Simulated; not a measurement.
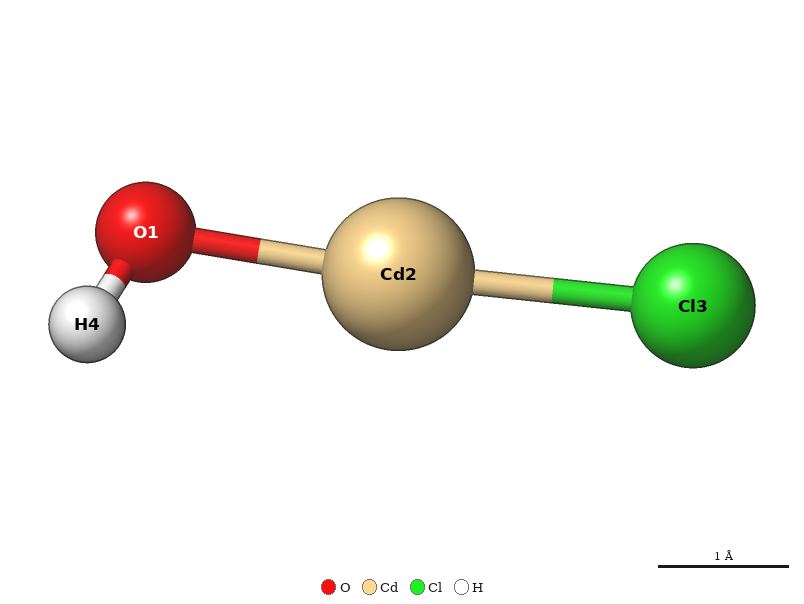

Orthographic view with a scale bar. Computed geometry: PBE-D4/def2-SVP optimisation. No frequency run is at hand to confirm it as a minimum.

Give an XYZ file in the frame of the picture: x to the right, y up, z towards the viewer, origin at the mean of the atomic positions.

```xyz
4
CdClHO
O   -1.43   0.40  -0.17
Cd   0.52   0.08  -0.08
Cl   2.80  -0.17  -0.07
H   -1.88  -0.31   0.33
```

Timing: the calculation behind this (4 atoms in its input) took 3 s on 4 threads (processor not recorded). The program was a development build.
